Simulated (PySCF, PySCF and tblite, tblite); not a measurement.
# C₈H₉N: a path driven as rotation about a bond, and NMR exchange

Aim: the barrier and rate of rotation about a bond in C₈H₉N (`C=Nc1cccc(C)c1`), and what it does to NMR lines.

Programs: PySCF 2.14.0 with density-fitted response routines of our own, and tblite 0.8.0. All values are computed, except where a source is named. Atoms count from 0 throughout.

## 1. The starting structure

18 atoms, charge 0, multiplicity 1; geometry from: force field or distance geometry start.

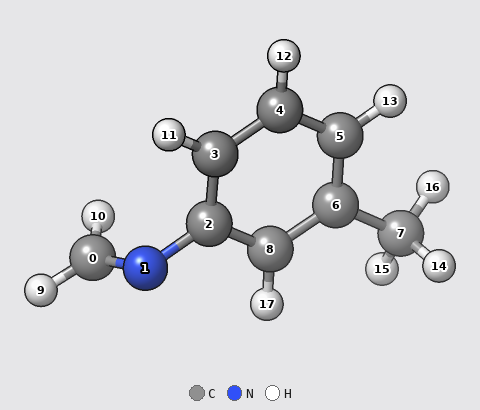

The starting geometry (carbon grey, nitrogen blue, hydrogen white), atoms numbered.

## 2. GFN2-xTB relaxation, start minimum

The job: settings as JSON, then the geometry in Å.

```
{"job": {"xc": "GFN2-xTB", "basis": "xTB", "kind": "relax"}, "charge": 0, "multiplicity": 1}
C      3.102800    -0.880500    -0.160000
N      2.267300    -0.431600    -1.060400
C      1.078500     0.085000    -0.553900
C      0.960500     1.457600    -0.276000
C     -0.241000     1.975100     0.215800
C     -1.348700     1.142100     0.388900
C     -1.253300    -0.221200     0.099700
C     -2.445800    -1.109400     0.255400
C     -0.040500    -0.741500    -0.386400
H      4.055600    -1.305700    -0.468200
H      2.886300    -0.857400     0.924300
H      1.811900     2.099000    -0.422300
H     -0.322800     3.039900     0.436300
H     -2.273500     1.567300     0.749400
H     -3.026400    -1.122200    -0.680100
H     -2.152900    -2.135600     0.512800
H     -3.101800    -0.758800     1.061600
H      0.034900    -1.796000    -0.648500
```

Started as:

```bash
$ OMP_NUM_THREADS=1 python ens_run.py task.json out
```

One launch serves the whole session.

Output:

```text
step      E/eV     max force
  0    -669.18915    3.682
  1    -669.26240    3.378
  2    -669.33259    0.665
  3    -669.34449    0.381
  4    -669.35557    0.309
  5    -669.35882    0.265
  6    -669.36402    0.131
  7    -669.36623    0.124
  8    -669.36882    0.150
  9    -669.37063    0.133
 10    -669.37219    0.111
 11    -669.37355    0.132
 12    -669.37512    0.112
 13    -669.37669    0.135
 14    -669.37815    0.126
 15    -669.37961    0.093
 16    -669.38117    0.092
 17    -669.38277    0.104
 18    -669.38431    0.104
 19    -669.38574    0.100
 20    -669.38707    0.078
 21    -669.38831    0.087
 22    -669.38953    0.099
 23    -669.39084    0.110
 24    -669.39218    0.090
 25    -669.39341    0.099
 26    -669.39442    0.078
 27    -669.39520    0.068
 28    -669.39583    0.060
 29    -669.39640    0.063
 30    -669.39695    0.089
 31    -669.39744    0.082
 32    -669.39782    0.047
 33    -669.39809    0.044
 34    -669.39834    0.049
 35    -669.39860    0.058
 36    -669.39879    0.035
 37    -669.39889    0.028
 38    -669.39895    0.024
 39    -669.39902    0.029
 40    -669.39907    0.024
 41    -669.39911    0.014
 42    -669.39913    0.014
 43    -669.39915    0.018
 44    -669.39918    0.021
 45    -669.39920    0.015
 46    -669.39922    0.010
 47    -669.39923    0.009
 48    -669.39925    0.014
 49    -669.39926    0.012
 50    -669.39927    0.009
 51    -669.39928    0.009
 52    -669.39929    0.008
 53    -669.39931    0.015
 54    -669.39933    0.014
 55    -669.39935    0.012
 56    -669.39937    0.012
 57    -669.39940    0.015
 58    -669.39945    0.023
 59    -669.39955    0.030
 60    -669.39968    0.042
 61    -669.39983    0.046
 62    -669.39999    0.037
 63    -669.40016    0.035
 64    -669.40037    0.034
 65    -669.40063    0.056
 66    -669.40097    0.072
 67    -669.39941    0.306
 68    -669.40147    0.055
 69    -669.40180    0.061
 70    -669.40231    0.227
 71    -669.40349    0.095
 72    -669.40454    0.070
 73    -669.40368    0.650
 74    -669.40818    0.105
 75    -669.40997    0.101
 76    -669.40802    0.838
 77    -669.41396    0.120
 78    -669.41595    0.125
 79    -669.41637    0.792
 80    -669.42311    0.111
 81    -669.42526    0.097
 82    -669.42893    0.166
 83    -669.43020    0.090
 84    -669.43220    0.059
 85    -669.43307    0.053
 86    -669.43370    0.069
 87    -669.43415    0.091
 88    -669.43484    0.099
 89    -669.43558    0.062
 90    -669.43626    0.042
 91    -669.43672    0.053
 92    -669.43708    0.043
 93    -669.43739    0.042
 94    -669.43763    0.036
 95    -669.43780    0.032
 96    -669.43792    0.045
 97    -669.43801    0.033
 98    -669.43806    0.017
 99    -669.43810    0.012
100    -669.43813    0.011
101    -669.43815    0.009
102    -669.43817    0.008
103    -669.43818    0.008
104    -669.43819    0.009
105    -669.43821    0.010
106    -669.43823    0.009
107    -669.43825    0.010
108    -669.43826    0.010
109    -669.43828    0.008
110    -669.43830    0.008
111    -669.43831    0.008
112    -669.43832    0.006
113    -669.43833    0.005
114    -669.43834    0.004
115    -669.43834    0.002
```

Hardware: 1 thread of AMD EPYC, shared host.

Relaxing gained 0.249 eV and moved the atoms by 0.32 Å on average (rms).

## 3. Relaxed scan, rotation

The job: settings as JSON, then the geometry in Å.

```
{"job": {"xc": "GFN2-xTB", "basis": "xTB", "coordinate": [["t", [9, 0, 1, 2], 0.5], ["t", [10, 0, 1, 2], 0.5]], "kind": "drive"}, "charge": 0, "multiplicity": 1}
C      2.994575    -1.122378    -0.238780
N      2.394411    -0.152498    -0.760013
C      1.134366     0.265500    -0.365312
C      0.902678     1.633555    -0.226816
C     -0.358064     2.082238     0.111946
C     -1.400099     1.186432     0.283042
C     -1.192427    -0.178907     0.124141
C     -2.330662    -1.142551     0.277650
C      0.079421    -0.629969    -0.190915
H      3.955692    -1.406031    -0.643873
H      2.626472    -1.698451     0.616144
H      1.722958     2.320757    -0.363948
H     -0.534265     3.140848     0.235450
H     -2.386279     1.548211     0.535750
H     -2.937268    -1.148530    -0.628470
H     -1.967241    -2.152892     0.449154
H     -2.972722    -0.852105     1.106783
H      0.259692    -1.686913    -0.333589
```

Output:

```text
point  coordinate     E/eV
  0    100.400     -669.38004
  1    114.300     -669.20689
  2    128.600     -668.92841
  3    146.000     -668.95372
  4    161.500     -668.95860
  5    176.600     -668.93329
  6    191.500     -668.95859
  7    206.800     -668.94255
  8    223.100     -669.02527
  9    238.200     -669.23249
 10    252.500     -669.38352
 11    266.500     -669.43887
```

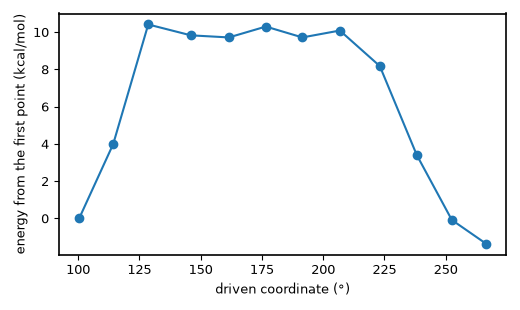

Energy along the scan.

## 4. Nudged elastic band, leg 1

The job, as its differences from that of step 3:

```diff
@@ -1,2 +1,2 @@
-{"job": {"xc": "GFN2-xTB", "basis": "xTB", "coordinate": [["t", [9, 0, 1, 2], 0.5], ["t", [10, 0, 1, 2], 0.5]], "kind": "drive"}, "charge": 0, "multiplicity": 1}
+{"job": {"xc": "GFN2-xTB", "basis": "xTB", "kind": "neb"}, "charge": 0, "multiplicity": 1}
 C      2.994575    -1.122378    -0.238780
```

Output:

```text
image   E - E0 / eV
  0       0.0000
  1       0.0852
  2       0.4941
  3       0.1316
  4       0.0624
  5       0.0179
  6      -0.0021
```

The run did not converge, so its numbers are no properties of the molecule.

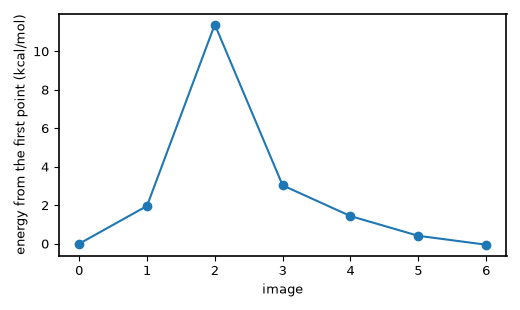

Energy along the band.

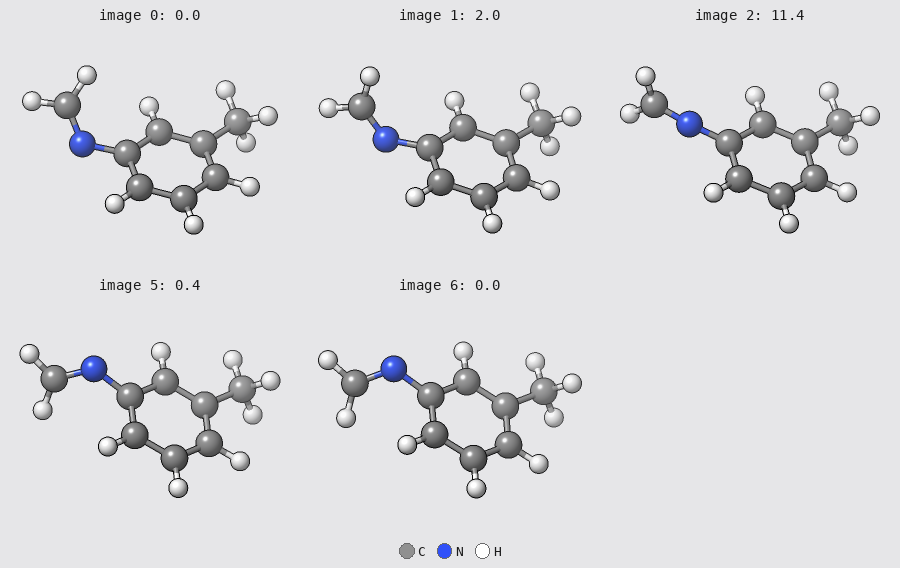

Images along the band, with energies in kcal/mol.

## 5. Saddle search, leg 1

The job: settings as JSON, then the geometry in Å.

```
{"job": {"xc": "GFN2-xTB", "basis": "xTB", "kind": "saddle"}, "charge": 0, "multiplicity": 1}
C      3.436831    -0.853547    -0.254091
N      2.240120    -0.605797    -0.085895
C      1.039042    -0.049456    -0.113046
C      0.921234     1.327739    -0.352786
C     -0.323663     1.917584    -0.307722
C     -1.459716     1.174668    -0.040975
C     -1.358556    -0.194245     0.188014
C     -2.590890    -0.995509     0.485442
C     -0.115902    -0.797586     0.150174
H      3.860779    -1.103417    -1.232830
H      4.119051    -0.921692     0.595669
H      1.812415     1.903146    -0.552957
H     -0.406757     2.980536    -0.479962
H     -2.425352     1.655857    -0.007509
H     -3.271214    -0.977313    -0.365360
H     -2.343940    -2.030195     0.708755
H     -3.116824    -0.572041     1.339996
H     -0.016659    -1.858731     0.325083
```

Output:

```text
step      E/eV     max force
  0    -668.94255   0.5557
  1    -668.94892   0.3898
  2    -668.95176   0.5867
  3    -668.95579   0.2835
  4    -668.95598   0.5657
  5    -668.95784   0.0865
  6    -668.95886   0.0401
  7    -668.95887   0.0217
  8    -668.95889   0.0014
lowest wavenumbers (cm-1): -340.1 25.5 113.5 159.7 197.7 249.4
```

Point group Cs; 1 imaginary mode, 340i cm⁻¹, carried by N1, C0. It was not shown to link both ends.

At the saddle the angle C0–N1–C2 (180°) is nearly straight.

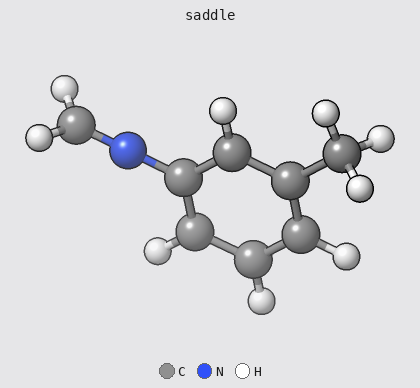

The saddle point.

## 6. Saddle search, leg 1

The job: settings as JSON, then the geometry in Å.

```
{"job": {"xc": "GFN2-xTB", "basis": "xTB", "kind": "saddle"}, "charge": 0, "multiplicity": 1}
C      3.314032    -1.063366    -0.324702
N      2.276842    -0.411132    -0.201709
C      1.081187     0.143120    -0.114298
C      0.899833     1.530436    -0.064192
C     -0.374094     2.044226     0.073410
C     -1.476610     1.212117     0.154611
C     -1.308251    -0.169504     0.122484
C     -2.492742    -1.085124     0.205487
C     -0.039557    -0.695818    -0.006240
H      3.718237    -1.363825    -1.296305
H      3.894725    -1.358590     0.552804
H      1.759200     2.180878    -0.119457
H     -0.505752     3.115880     0.125194
H     -2.468434     1.628540     0.245473
H     -3.084303    -1.003068    -0.705830
H     -2.177199    -2.119573     0.318741
H     -3.132312    -0.820045     1.045490
H      0.115200    -1.765151    -0.010960
```

Output:

```text
step      E/eV     max force
  0    -668.94420   0.0796
  1    -668.95317   0.1406
  2    -668.94997   0.0327
  3    -668.95466   0.1026
  4    -668.95132   0.0276
  5    -668.95360   0.0277
  6    -668.95525   0.0220
  7    -668.95745   0.0684
  8    -668.95604   0.0139
  9    -668.95698   0.0171
 10    -668.95773   0.0201
 11    -668.95829   0.0145
 12    -668.95879   0.0390
 13    -668.95853   0.0079
 14    -668.95875   0.0103
 15    -668.95884   0.0109
 16    -668.95887   0.0073
 17    -668.95888   0.0134
 18    -668.95889   0.0037
lowest wavenumbers (cm-1): -340.1 39.8 113.5 159.7 197.8 249.6
```

Point group Cs; 1 imaginary mode, 340i cm⁻¹, carried by N1, C0. It was not shown to link both ends.

At the saddle the angle C0–N1–C2 (180°) is nearly straight.

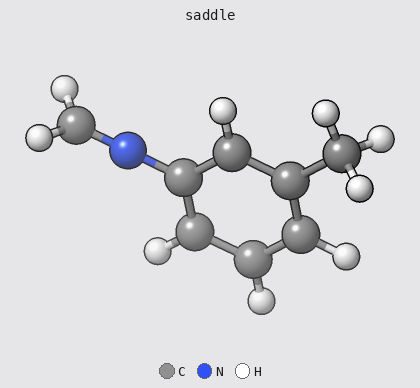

The saddle point.

## 7. Shieldings, start: PBE0/pcSseg-1

The job: settings as JSON, then the geometry in Å.

```
{"job": {"kind": "nmr", "xc": "PBE0", "basis": "pcSseg-1", "pop": false}, "charge": 0, "multiplicity": 1}
C      2.994575    -1.122378    -0.238780
N      2.394411    -0.152498    -0.760013
C      1.134366     0.265500    -0.365312
C      0.902678     1.633555    -0.226816
C     -0.358064     2.082238     0.111946
C     -1.400099     1.186432     0.283042
C     -1.192427    -0.178907     0.124141
C     -2.330662    -1.142551     0.277650
C      0.079421    -0.629969    -0.190915
H      3.955692    -1.406031    -0.643873
H      2.626472    -1.698451     0.616144
H      1.722958     2.320757    -0.363948
H     -0.534265     3.140848     0.235450
H     -2.386279     1.548211     0.535750
H     -2.937268    -1.148530    -0.628470
H     -1.967241    -2.152892     0.449154
H     -2.972722    -0.852105     1.106783
H      0.259692    -1.686913    -0.333589
```

Output:

```text
coarse grid: 15336 points
cycle   1  E = -364.4116477399  dE =  1.547e+00  |g| = 4.215e-01  |ddm| = 4.139e+00
cycle   2  E = -364.3957924866  dE =  1.586e-02  |g| = 5.078e-01  |ddm| = 1.103e+00
cycle   3  E = -364.4595567917  dE = -6.376e-02  |g| = 1.087e-01  |ddm| = 5.593e-01
cycle   4  E = -364.4618688819  dE = -2.312e-03  |g| = 3.962e-02  |ddm| = 9.220e-02
cycle   5  E = -364.4621502412  dE = -2.814e-04  |g| = 1.602e-02  |ddm| = 4.915e-02
cycle   6  E = -364.4622193756  dE = -6.913e-05  |g| = 3.407e-03  |ddm| = 2.057e-02
cycle   7  E = -364.4622219272  dE = -2.552e-06  |g| = 1.352e-03  |ddm| = 4.569e-03
final grid: 149008 points
cycle   8  E = -364.5145090954  dE = -4.367e-05  |g| = 8.080e-03  |ddm| = 5.506e-02
cycle   9  E = -364.5145046684  dE =  4.427e-06  |g| = 9.159e-03  |ddm| = 2.051e-02
cycle  10  E = -364.5145256569  dE = -2.099e-05  |g| = 2.347e-03  |ddm| = 1.130e-02
cycle  11  E = -364.5145269663  dE = -1.309e-06  |g| = 3.294e-04  |ddm| = 2.035e-03
cycle  12  E = -364.5145269875  dE = -2.127e-08  |g| = 1.306e-04  |ddm| = 4.601e-04
cycle  13  E = -364.5145269918  dE = -4.279e-09  |g| = 3.044e-05  |ddm| = 1.712e-04
cycle  14  E = -364.5145269920  dE = -1.716e-10  |g| = 1.543e-05  |ddm| = 4.132e-05
converged SCF energy = -364.5145269920

GIAO shielding tensors (ppm)
atom      isotropic    diamagn.    paramagn.     s11        s22        s33       span
  0 C       33.459     256.080    -222.621    -50.218     21.863    128.732    178.950
  1 N     -146.961     329.546    -476.507   -489.610   -175.915    224.641    714.251
  2 C       29.313     257.328    -228.015    -56.753      4.797    139.895    196.648
  3 C       59.943     250.738    -190.795    -33.968     44.270    169.528    203.497
  4 C       52.451     255.100    -202.649    -57.716     39.233    175.837    233.553
  5 C       55.485     252.236    -196.751    -50.264     50.240    166.479    216.743
  6 C       42.415     261.623    -219.208    -60.807     12.713    175.338    236.145
  7 C      162.768     245.119     -82.351    141.205    157.791    189.308     48.103
  8 C       66.400     254.278    -187.878    -19.338     63.644    154.895    174.233
  9 H       24.328      27.810      -3.482     22.539     24.810     25.634      3.095
 10 H       24.001      32.432      -8.431     21.081     23.871     27.050      5.968
 11 H       24.418      31.096      -6.678     21.040     24.694     27.520      6.480
 12 H       24.106      30.330      -6.224     20.892     24.677     26.749      5.857
 13 H       24.398      32.543      -8.145     20.952     23.749     28.493      7.541
 14 H       28.877      27.893       0.983     25.272     26.479     34.879      9.607
 15 H       29.519      29.742      -0.223     24.387     29.338     34.831     10.444
 16 H       29.217      28.586       0.631     24.326     28.346     34.978     10.653
 17 H       25.046      35.279     -10.233     21.104     24.590     29.443      8.339
```

Run time: 63 s. Hardware: 1 thread of AMD EPYC, shared host; peak memory 0.88 GiB.

This run: HOMO -6.48 eV, LUMO -1.05 eV; dipole 1.70 D.

## 8. Shieldings, saddle of leg 1: PBE0/pcSseg-1

The job: settings as JSON, then the geometry in Å.

```
{"job": {"kind": "nmr", "xc": "PBE0", "basis": "pcSseg-1", "pop": false}, "charge": 0, "multiplicity": 1}
C      3.384914    -0.991050    -0.231446
N      2.263390    -0.486315    -0.185398
C      1.060763     0.057823    -0.136475
C      0.889703     1.431657    -0.357431
C     -0.375504     1.977437    -0.301186
C     -1.481240     1.191455    -0.030046
C     -1.326525    -0.173987     0.191544
C     -2.526100    -1.026540     0.481428
C     -0.064787    -0.733708     0.138233
H      3.802787    -1.387299    -1.161470
H      4.020493    -1.069419     0.655395
H      1.752882     2.044301    -0.568644
H     -0.497714     3.037349    -0.472598
H     -2.465708     1.632591     0.010862
H     -3.207601    -1.018968    -0.368704
H     -2.236748    -2.054602     0.684244
H     -3.066630    -0.638997     1.343913
H      0.073624    -1.791729     0.307779
```

Output:

```text
coarse grid: 15336 points
cycle   1  E = -364.3712530966  dE =  1.671e+00  |g| = 4.567e-01  |ddm| = 4.154e+00
cycle   2  E = -364.3453214948  dE =  2.593e-02  |g| = 5.606e-01  |ddm| = 1.255e+00
cycle   3  E = -364.4319746762  dE = -8.665e-02  |g| = 6.828e-02  |ddm| = 6.776e-01
cycle   4  E = -364.4329606718  dE = -9.860e-04  |g| = 3.204e-02  |ddm| = 9.699e-02
cycle   5  E = -364.4331960265  dE = -2.354e-04  |g| = 1.288e-02  |ddm| = 4.137e-02
cycle   6  E = -364.4332371445  dE = -4.112e-05  |g| = 2.959e-03  |ddm| = 1.287e-02
cycle   7  E = -364.4332389486  dE = -1.804e-06  |g| = 1.221e-03  |ddm| = 3.139e-03
final grid: 149008 points
cycle   8  E = -364.4847896303  dE = -3.830e-05  |g| = 7.579e-03  |ddm| = 4.963e-02
cycle   9  E = -364.4847877549  dE =  1.875e-06  |g| = 8.110e-03  |ddm| = 1.772e-02
cycle  10  E = -364.4848045355  dE = -1.678e-05  |g| = 1.575e-03  |ddm| = 9.635e-03
cycle  11  E = -364.4848051393  dE = -6.038e-07  |g| = 3.670e-04  |ddm| = 1.840e-03
cycle  12  E = -364.4848051668  dE = -2.754e-08  |g| = 1.440e-04  |ddm| = 3.924e-04
cycle  13  E = -364.4848051718  dE = -4.950e-09  |g| = 2.534e-05  |ddm| = 1.283e-04
cycle  14  E = -364.4848051719  dE = -1.096e-10  |g| = 1.403e-05  |ddm| = 3.422e-05
converged SCF energy = -364.4848051719

GIAO shielding tensors (ppm)
atom      isotropic    diamagn.    paramagn.     s11        s22        s33       span
  0 C       51.431     255.484    -204.053     -9.454     25.277    138.471    147.925
  1 N     -207.267     338.845    -546.113   -700.106   -152.548    230.851    930.957
  2 C       46.687     258.050    -211.364    -39.526     42.368    137.218    176.744
  3 C       89.862     250.469    -160.608      9.163     94.685    165.737    156.573
  4 C       51.964     253.794    -201.831    -60.602     40.957    175.536    236.138
  5 C       67.159     251.559    -184.400    -33.368     67.192    167.654    201.021
  6 C       42.541     260.454    -217.913    -63.521     14.212    176.933    240.454
  7 C      162.691     244.724     -82.033    141.335    157.250    189.487     48.152
  8 C       85.981     251.318    -165.337      8.818    100.047    149.078    140.259
  9 H       23.080      29.277      -6.196     21.322     21.722     26.196      4.873
 10 H       23.081      29.272      -6.191     21.321     21.726     26.195      4.874
 11 H       26.081      30.676      -4.595     21.729     27.160     29.354      7.625
 12 H       24.353      30.015      -5.662     21.540     24.826     26.693      5.153
 13 H       25.187      32.290      -7.103     21.854     25.029     28.676      6.822
 14 H       29.070      27.678       1.392     24.825     27.433     34.951     10.126
 15 H       29.813      29.482       0.331     24.990     29.396     35.052     10.062
 16 H       29.117      27.733       1.384     24.669     27.763     34.918     10.249
 17 H       26.027      33.854      -7.827     21.463     26.259     30.360      8.897
```

Run time: 80 s. Hardware: 1 thread of AMD EPYC, shared host; peak memory 0.8 GiB.

Key values: HOMO -5.33 eV, LUMO -0.81 eV; dipole 1.98 D.

The fields below are evaluated on a grid from the run's orbitals.

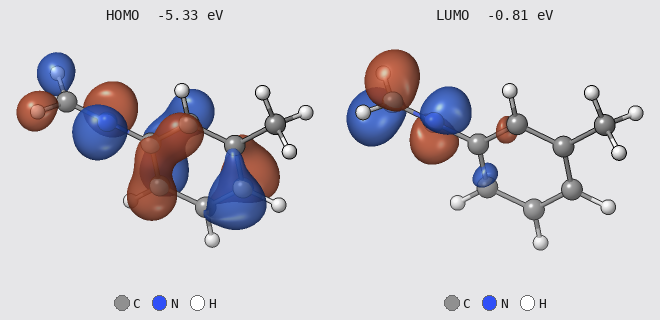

PBE0/pcSseg-1 orbitals near the gap, drawn at the value that encloses 70 % of each; the two colours are the two signs.

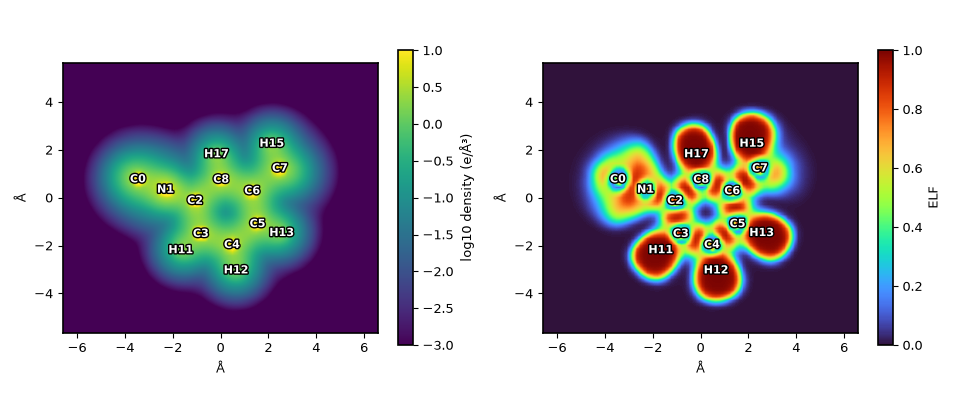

Density (left) and ELF (right) in a plane through or near 14 of the atoms.

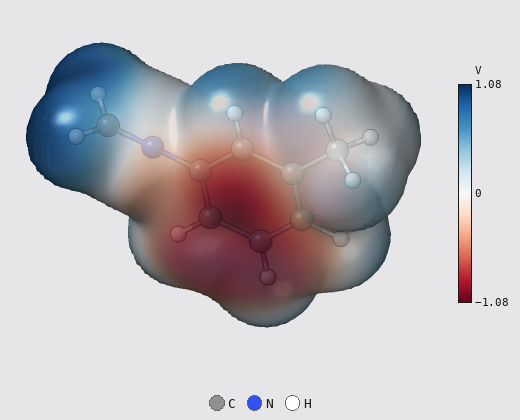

Electrostatic potential on the surface of density 0.002 e/bohr³; red is low, blue high. It runs from -1.08 V near C5 to 1.03 V near H9.

(Part 1 of 2 ends here.)
